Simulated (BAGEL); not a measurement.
# C3H2Cl (SMILES C#C[CH]Cl) at UHF/6-31G(d) (density fitting with qzvpp-jkfit, spherical functions)

Aim: the energy change on altering one bond length of C3H2Cl at UHF/6-31G* (density fitting with qzvpp-jkfit, spherical functions), from 2 runs. 

The calculation is run with BAGEL 1.2.2.

2 further runs of the same task are left out: 2 set aside as unsound or not needed.

**1. The structure to begin with**

C3H2Cl has 6 atoms, charge 0, and is taken as a doublet. SMILES: `C#C[CH]Cl`. The shape is that of a GFN2-xTB optimisation.

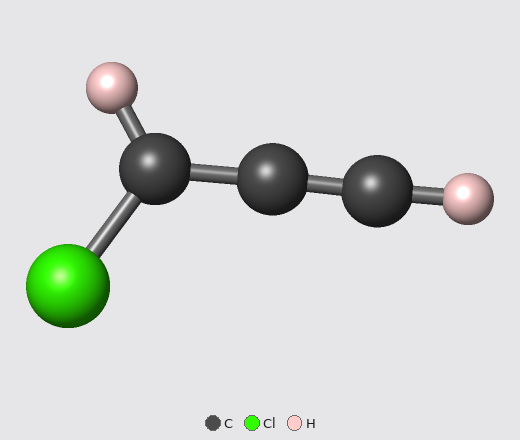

The structure, seen from a chosen angle (carbon dark grey, chlorine green, hydrogen pink).

**2. A single-point energy at UHF/6-31G(d) (density fitting with qzvpp-jkfit, spherical functions)**

Input file input.json:

```json
{ "bagel": [

{
  "title": "molecule",
  "basis": "6-31gs.json",
  "df_basis": "qzvpp-jkfit",
  "angstrom": true,
  "geometry": [
    { "atom": "C", "xyz": [       0.064450,       1.332960,      -0.809670 ] },
    { "atom": "C", "xyz": [       0.074570,       0.327700,      -0.124800 ] },
    { "atom": "C", "xyz": [       0.061960,      -0.809900,       0.618470 ] },
    { "atom": "Cl", "xyz": [      -0.961050,      -2.116460,       0.213530 ] },
    { "atom": "H", "xyz": [       0.074990,       2.210830,      -1.382260 ] },
    { "atom": "H", "xyz": [       0.685080,      -0.945130,       1.484720 ] }
  ]
},

{
  "title": "uhf",
  "nopen": 1
},

{
  "title": "print",
  "file": "orbitals.molden",
  "orbitals": true
}

]}
```

The basis set 6-31G* is read from a file made from the Basis Set Exchange's data (not shown).

Command:

```
BAGEL_NUM_THREADS=1 BAGEL input.json > input.out
```

What it wrote:

```text
* using 1 threads per process

  ===============================================================
  ===============================================================

  *** Geometry ***

  { "atom" : "C", "xyz" : [      0.121793,      2.518929,     -1.530055 ] },
  { "atom" : "C", "xyz" : [      0.140917,      0.619263,     -0.235838 ] },
  { "atom" : "C", "xyz" : [      0.117087,     -1.530489,      1.168739 ] },
  { "atom" : "Cl", "xyz" : [     -1.816121,     -3.999530,      0.403513 ] },
  { "atom" : "H", "xyz" : [      0.141711,      4.177863,     -2.612093 ] },
  { "atom" : "H", "xyz" : [      1.294614,     -1.786037,      2.805714 ] },

  Number of auxiliary basis functions:      389

  Since a DF basis is specified, we compute 2- and 3-index integrals:
    o Being stored without compression. Storage requirement is 0.013 GB

  Number of basis functions:       64
  Number of electrons      :       37

    * METHOD: MOLECULE                             0.12

  *** Open-shell HF ***

  === Nuclear Repulsion ===
   119.7765672280

      * DIIS with orbital gradients will be used.

  === UHF iteration (6-31gs.json) ===
      0       -574.05249135          0.02816715           0.06
      1       -574.12387134          0.01131111           0.06
      2       -574.13606452          0.00554734           0.06
      3       -574.14003031          0.00158548           0.06
      4       -574.14182328          0.00064280           0.06
      5       -574.14264797          0.00023660           0.06
      6       -574.14344830          0.00015845           0.06
      7       -574.14381399          0.00013659           0.06
      8       -574.14420453          0.00011245           0.06
      9       -574.14504201          0.00004896           0.06
     10       -574.14508504          0.00003566           0.06
     11       -574.14518128          0.00002172           0.06
     12       -574.14524239          0.00001821           0.06
     13       -574.14529150          0.00001289           0.06
     14       -574.14531251          0.00000609           0.06
     15       -574.14531053          0.00000363           0.06
     16       -574.14531253          0.00000233           0.06
     17       -574.14531257          0.00000128           0.06
     18       -574.14531266          0.00000066           0.06
     19       -574.14531267          0.00000040           0.06
     20       -574.14531266          0.00000031           0.06
     21       -574.14531268          0.00000010           0.06
     22       -574.14531269          0.00000004           0.06
     23       -574.14531269          0.00000002           0.06
     24       -574.14531269          0.00000001           0.06
    * SCF iteration converged.

    * S^2 (UHF) is 0.9857

    * Permanent dipole moment:
           (   -0.342068,    -0.553579,    -0.057010) a.u.

    * METHOD: UHF                                  1.55

    * METHOD: PRINT                                0.01

  ===============================================================
```

It took 1.9 s on 1 thread of Arm Neoverse V2, shared host; peak memory 0.081 GiB.

**3. The distorted shape at the same level**

Input file job.json:

```json
{ "bagel": [

{
  "title": "molecule",
  "basis": "6-31gs.json",
  "df_basis": "qzvpp-jkfit",
  "angstrom": "true",
  "geometry": [
    { "atom": "C", "xyz": [   -0.122484,    1.373529,   -1.069542 ] },
    { "atom": "C", "xyz": [   -0.112364,    0.368269,   -0.384672 ] },
    { "atom": "C", "xyz": [   -0.124974,   -0.769331,    0.358598 ] },
    { "atom": "Cl", "xyz": [   -1.147984,   -2.075891,   -0.046342 ] },
    { "atom": "H", "xyz": [   -0.111944,    2.251399,   -1.642132 ] },
    { "atom": "H", "xyz": [    0.685080,   -0.945130,    1.484720 ] }
  ]
},
{
  "title": "uhf",
  "nopen": 1
},
{
  "title": "print",
  "file": "orbitals.molden",
  "orbitals": "true"
}

]}
```

The basis set 6-31G* is read from a file made from the Basis Set Exchange's data (not shown).

Command:

```
BAGEL_NUM_THREADS=1 BAGEL job.json > job.out
```

What it wrote:

```text
* using 1 threads per process

  ===============================================================
  ===============================================================

  *** Geometry ***

  { "atom" : "C", "xyz" : [     -0.231461,      2.595594,     -2.021141 ] },
  { "atom" : "C", "xyz" : [     -0.212337,      0.695928,     -0.726925 ] },
  { "atom" : "C", "xyz" : [     -0.236167,     -1.453825,      0.677652 ] },
  { "atom" : "Cl", "xyz" : [     -2.169375,     -3.922865,     -0.087574 ] },
  { "atom" : "H", "xyz" : [     -0.211544,      4.254528,     -3.103180 ] },
  { "atom" : "H", "xyz" : [      1.294614,     -1.786037,      2.805714 ] },

  Number of auxiliary basis functions:      389

  Since a DF basis is specified, we compute 2- and 3-index integrals:
    o Being stored without compression. Storage requirement is 0.013 GB

  Number of basis functions:       64
  Number of electrons      :       37

    * METHOD: MOLECULE                             0.12

  *** Open-shell HF ***

  === Nuclear Repulsion ===
   118.4853812635

      * DIIS with orbital gradients will be used.

  === UHF iteration (6-31gs.json) ===
      0       -573.99620042          0.02942453           0.06
      1       -574.07361637          0.01371448           0.06
      2       -574.08831595          0.00757746           0.06
      3       -574.09431813          0.00194254           0.06
      4       -574.09641987          0.00073784           0.06
      5       -574.09757407          0.00027253           0.06
      6       -574.09857038          0.00016735           0.06
      7       -574.09907538          0.00013520           0.06
      8       -574.09955060          0.00011182           0.06
      9       -574.10051195          0.00005757           0.06
     10       -574.10062216          0.00004562           0.06
     11       -574.10073091          0.00002830           0.06
     12       -574.10085306          0.00002439           0.06
     13       -574.10091414          0.00001606           0.06
     14       -574.10093518          0.00000679           0.06
     15       -574.10093335          0.00000504           0.06
     16       -574.10093584          0.00000281           0.06
     17       -574.10093586          0.00000196           0.06
     18       -574.10093592          0.00000116           0.06
     19       -574.10093580          0.00000088           0.06
     20       -574.10093592          0.00000042           0.06
     21       -574.10093593          0.00000019           0.06
     22       -574.10093593          0.00000014           0.06
     23       -574.10093594          0.00000008           0.06
     24       -574.10093594          0.00000006           0.06
     25       -574.10093594          0.00000004           0.06
     26       -574.10093594          0.00000003           0.06
     27       -574.10093594          0.00000001           0.06
     28       -574.10093594          0.00000001           0.06
    * SCF iteration converged.

    * S^2 (UHF) is 1.0264

    * Permanent dipole moment:
           (   -0.308431,    -0.545902,    -0.020137) a.u.

    * METHOD: UHF                                  1.76

    * METHOD: PRINT                                0.01

  ===============================================================
```

It took 2 s on 1 thread of Arm Neoverse V2, shared host; peak memory 0.081 GiB.

**4. Summary of results**

Level: UHF/6-31G* (density fitting with qzvpp-jkfit, spherical functions).

```
                                                         quantity          value
                                        first shape: total energy  -574.14531 Eh
                                       first shape: dipole moment         1.66 D
                                                first shape: ⟨S²⟩          0.986
                                    distorted shape: total energy  -574.10094 Eh
                                   distorted shape: dipole moment         1.59 D
                                            distorted shape: ⟨S²⟩          1.026
energy change with the C3–H6 bond stretched from 1.076 to 1.398 Å       1.208 eV
```

**Reading.** With the C3–H6 bond stretched from 1.076 to 1.398 Å the energy rises by 1.21 eV (28 kcal/mol). The first shape isn't relaxed at this level, so the change isn't measured from a minimum. ⟨S²⟩ (first shape) is 0.99 where a pure doublet has 0.75: the reference is spin-contaminated. ⟨S²⟩ (distorted shape) is 1.03 where a pure doublet has 0.75: the reference is spin-contaminated.
